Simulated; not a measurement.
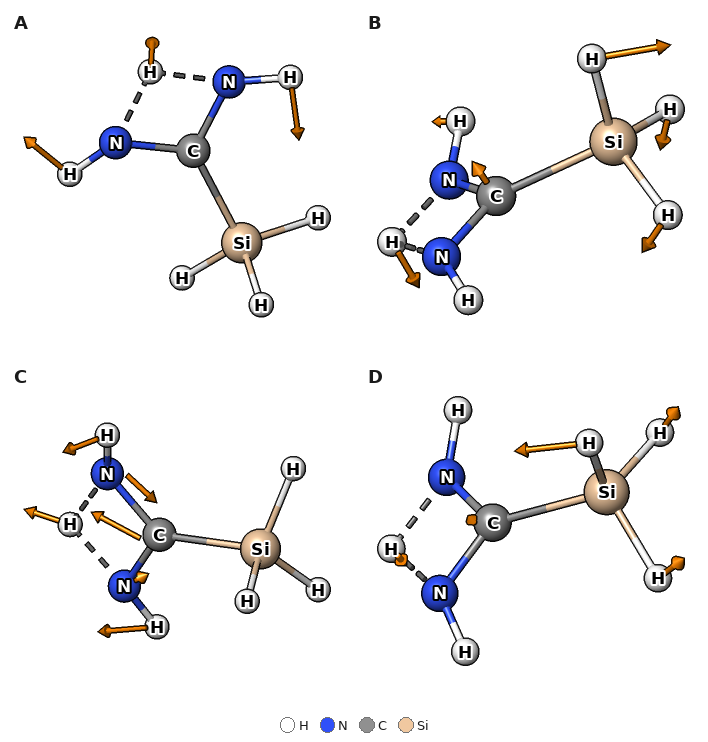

4 normal modes of one molecule or complex, as arrows. Broken sticks mark bonds that form or break. Harmonic vibrations computed with RKS PBE0-D4/def2-TZVP at a stationary point of the same level. It is a saddle point of order 1.

Match the panels to the wavenumbers 343 cm⁻¹, 683 cm⁻¹, 1217 cm⁻¹, 1500 cm⁻¹.

A: 1217 cm⁻¹
B: 343 cm⁻¹
C: 1500 cm⁻¹
D: 683 cm⁻¹

Run time: a run of the PBE0-D4/def2-TZVP vibrational analysis behind this (10 atoms in its input) took 82 s (wall time) on 4 threads of Arm Neoverse V1. The host was shared, and the program was a development build.
